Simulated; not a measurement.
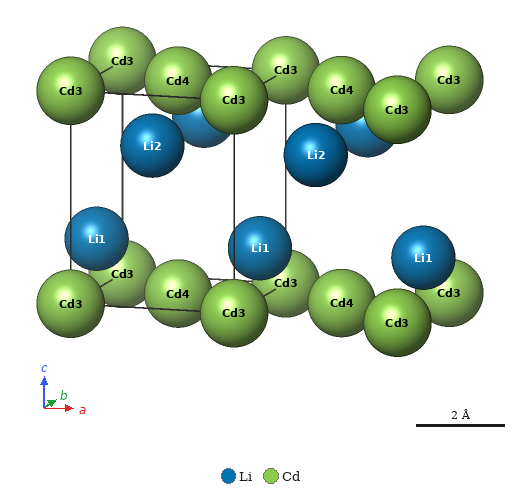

**Figure 1.** The structure (spheres-only view of the cell of the calculation, repeated 2 × 1 × 1, seen slightly off an axis; atoms are numbered from 1 in the order of the input).

**Single-point calculation of LiCd**

- system: LiCd (P4/nmm, 4 atoms in the cell)
- method: DFT PBE, scalar-relativistic, plane waves, PAW, no spin polarisation

The structure was made by swapping elements on the sites of another compound; it need not be a known phase. It belongs to a series of runs on one base structure; here: litharge type (P4/nmm, No. 129). Figures and captions count atoms from 1; the log counts them from 0 in places.

**The input**
```yaml
crystal:
  lattice:
    - [3.9115528965, 0.0, 0.0]
    - [0.0, 3.9115528965, 0.0]
    - [0.0, 0.0, 4.9425872197]
  atoms:
    - { symbol: Li, position: [0.0, 0.5, 0.2351] }
    - { symbol: Li, position: [0.5, 0.0, 0.7649] }
    - { symbol: Cd, position: [0.0, 0.0, 0.0] }
    - { symbol: Cd, position: [0.5, 0.5, 0.0] }
basis:
  ecutwfc: 420
kpoints:
  mp_grid: { grid: [6, 6, 4] }
hamiltonian:
  xc: pbe
scf:
  occupations: { method: gaussian, width: 0.1 }
  lower_state_search: "off"
output:
  forces: true
  stress: true
  eigenvalues: true
```

Run on 1 thread of Arm Neoverse V1, 24 GiB of memory available, shared host.

Launched with:
```bash
dft run input.yaml --threads 1 --pin off --max-ram 2560MiB --backend cpu --events-out ev --progress --plain --runs-dir out
```

**The program's output**
```
Engine: dft, aarch64-unknown-linux-gnu
Pseudopotentials: kind: paw
Pseudopotential: Li, paw, valence charge 3, recommended cutoff 420 eV (normal), Li.paw
Pseudopotential: Cd, paw, valence charge 20, recommended cutoff 420 eV (normal), Cd.paw
Functional definition: PBE
  parameter kappa = 0.804
  parameter beta = 0.06672455060314922
  exchange = pbe_x(kappa = kappa, mu = beta*pi^2/3)
  correlation = pbe_c(beta = beta)
Crystal: 4 atoms, lattice volume = 75.623 Å³
Basis set: ecut = 420 eV, 1521 PW (Γ), exchange–correlation on 54×54×72 points (8 copies of the dense FFT grid, shifted against one another)
Bands: 28, of which v1, the nominal top of the filled ones, is band 23 counted from 1 (22 counted from 0)
Symmetry: 16 space group operations
Space group: P4/nmm (ITA 129), of the structure as read, at distance tolerance 4.2e-5 Å
k-points: 30 of 144
Non-local potential: Li, projectors of the file, l = 0: 3, l = 1: 2, l = 2: 1
Non-local potential: Cd, projectors of the file, l = 0: 3, l = 1: 2, l = 2: 2, l = 3: 1
PAW form: soft (Blöchl's): semilocal exchange-correlation on the pseudo side does not see the compensation charge
PAW one-centre angular grid: Li, 110 points (default); XC on 64 Gauss nodes
PAW one-centre angular grid: Cd, 590 points (default); XC on 64 Gauss nodes
Initial density: superposition of atomic densities (neutral atoms: chi_scale 0, normalization atom), corrected by the library's trained network
Initial wavefunctions: pseudopotential atomic-orbital guess
Functional: x = pbe(κ = 0.804, μ = 0.2195149727645171), c = pbe(β = 0.06672455060314922)
SCF iter   1: F=—  HF=-16915.185915 eV  |F-HF|=—  |Δ(HF+E_count)|=         —  Δρ=2.22e-3  dr2=3.49e-3  ethr=1.77e-3  ⟨swp⟩=6.1  Hψ=3331  notcnv=0
preconditioner: auto → LDOS  [metal: Δε(μ)=0.044 eV  Ē_g=11.576 eV  σ=0.100 eV  W_gap=0.24  n_scr=18 (ndim 8)  ℏωp=21.8 eV  f_vac=0.136  D(μ)=1.43/eV (n_scr^D=6)  β→1.0]
SCF iter   2: F=—  HF=-16915.186313 eV  |F-HF|=—  |Δ(HF+E_count)|=   3.98e-4  Δρ=2.14e-3  dr2=2.48e-3  ethr=7.59e-6  ⟨swp⟩=2.1  Hψ=1717  notcnv=0
SCF iter   3: F=—  HF=-16915.185555 eV  |F-HF|=—  |Δ(HF+E_count)|=   7.57e-4  Δρ=6.39e-4  dr2=2.39e-4  ethr=5.40e-6  ⟨swp⟩=2.0  Hψ=1443  notcnv=0
SCF iter   4: F=—  HF=-16915.185492 eV  |F-HF|=—  |Δ(HF+E_count)|=   6.28e-5  Δρ=1.14e-4  dr2=9.27e-6  ethr=5.19e-7  ⟨swp⟩=2.0  Hψ=1196  notcnv=0
SCF iter   5: F=—  HF=-16915.185506 eV  |F-HF|=—  |Δ(HF+E_count)|=   1.35e-5  Δρ=1.44e-5  dr2=1.47e-7  ethr=2.01e-8  ⟨swp⟩=2.0  Hψ=1212  notcnv=0
SCF iter   6: F=-16915.185506 eV  HF=-16915.185506 eV  |F-HF|=6.98e-10  |Δ(HF+E_count)|=   1.70e-7  Δρ=1.86e-6  dr2=2.94e-9  ethr=2.17e-10  ⟨swp⟩=6.1  Hψ=3361  notcnv=0
SCF 1 converged in 6 iterations: F = -16915.185506 eV  dr2 = 2.94e-9
  greatest PAW one-centre occupation: 1.000 electrons in one spin orbital (limit 2), on the Cd atom at site 3 (counted from 0), in its partial waves of l = 0
SCF converged after 6 iterations
Free energy (F): -16915.185506 eV
Harris-Foulkes:  -16915.185506 eV  (|F-HF|=6.98e-10)
Internal energy: -16915.178275 eV  (E = F + TS)
E sigma→0 (E₀):  -16915.181891 eV
Entropy (-TS):   -0.007231 eV (-1.808 meV/atom)
Fermi energy:    9.198228 eV
--- Per-component energies (eV) ---
  E_band       = -1172.250730
  E_kinetic    = 1066.121375
  E_local      = -8997.818075  (includes V_loc(G=0)·N_el)
  E_nonlocal   = -5.246344
  E_hartree    = 4169.950168
  E_xc         = -380.959363
  E_vxc        = -479.153824  (∫ρ·V_xc dr)
  E_paw        = -8202.714325  (= ΣΔE_a)
  E_vpaw       = -1096.056646  (= ΣTr[D̂ρ^β])
  E_aug_tail   = 0.000045  (compensation charges beyond the density's cutoff)
  E_ewald      = -4564.511755
  E_smearing   = -0.007231  (= −TS)
  E_closure    = -0.000000  (closes the sum)
  Σ components = -16915.185506   (vs F -16915.185506, Δ=0.00e0)
--- Forces (eV/Å), atoms counted from 1 ---
  atom   1  Li     0.00000000     0.00000000     3.17603060
  atom   2  Li     0.00000000     0.00000000    -3.17603060
  atom   3  Cd     0.00000000     0.00000000     0.00000000
  atom   4  Cd     0.00000000     0.00000000     0.00000000
  max |Σ_I F_I| component: 4.44e-16 eV/Å
--- Stress (GPa, compression-positive) ---
       29.709006       0.000000       0.000000
        0.000000      29.709006       0.000000
        0.000000       0.000000      10.270416
  P = ⅓ Tr σ = 23.2295 GPa (232.295 kbar)
--- Band table (eV; the first three rows and the last of 30) ---
  k-point 0: bands = ["-94.5448", "-94.5319", "-55.6337", "-55.6337", "-55.5812", "-55.5654", "-55.5503", "-55.5503", "-37.8663", "-37.8623", "-1.7713", "-1.5912", "-1.4053", "-0.8941", "-0.8941", "-0.0700", "-0.0700", "0.0452", "0.2632", "0.9216", "1.6837", "8.9869", "9.5513", "9.5513", "9.9501", "12.7851", "16.6220", "16.8940"]
  k-point 1: bands = ["-94.5448", "-94.5319", "-55.6337", "-55.6337", "-55.5812", "-55.5654", "-55.5503", "-55.5503", "-37.8660", "-37.8626", "-1.7709", "-1.5924", "-1.4037", "-0.9006", "-0.9006", "-0.0711", "-0.0711", "0.0568", "0.2632", "0.9216", "1.8687", "7.0976", "9.7151", "9.7151", "12.6415", "13.0619", "15.7910", "15.7910"]
  k-point 2: bands = ["-94.5448", "-94.5319", "-55.6337", "-55.6337", "-55.5812", "-55.5654", "-55.5503", "-55.5503", "-37.8656", "-37.8630", "-1.7706", "-1.5935", "-1.4023", "-0.9071", "-0.9071", "-0.0721", "-0.0721", "0.0684", "0.2633", "0.9215", "2.0929", "6.1553", "9.8998", "9.8998", "13.6059", "14.6893", "15.0574", "15.0574"]
  k-point 29: bands = ["-94.5384", "-94.5384", "-55.6427", "-55.6427", "-55.5730", "-55.5730", "-55.5431", "-55.5431", "-37.8618", "-37.8618", "-1.3989", "-1.3989", "-0.9695", "-0.9695", "-0.4479", "-0.4479", "0.0415", "0.0415", "0.0845", "0.0845", "6.9663", "6.9663", "7.0475", "7.0475", "9.3006", "9.3006", "12.8046", "12.8046"]
```

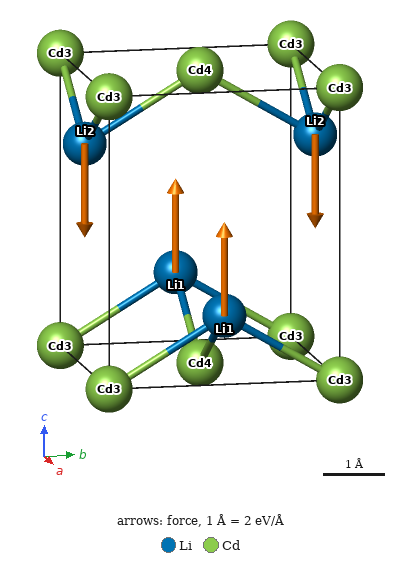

**Figure 2.** Forces on the atoms as orange arrows (ball-and-stick view of the cell of the calculation, seen slightly off an axis; atoms are numbered from 1 in the order of the input). The largest act on Li1, Li2 (3.18 eV/Å). The geometry is not a stationary point of this energy.

**Key numbers**

| quantity | value |
| --- | --- |
| outcome | converged |
| space group (tolerance 0.01 Å) | P4/nmm (129) |
| electrons treated | 46 |
| free energy | −16915.1855 eV |
| Fermi energy | 9.198 eV |
| gap on the k-point mesh | none (metallic) |
| pressure | 23.23 GPa |
| largest force (length of the vector) | 3.176 eV/Å |
| wall time | 3.6 s |
| peak memory | 0.34 GiB |
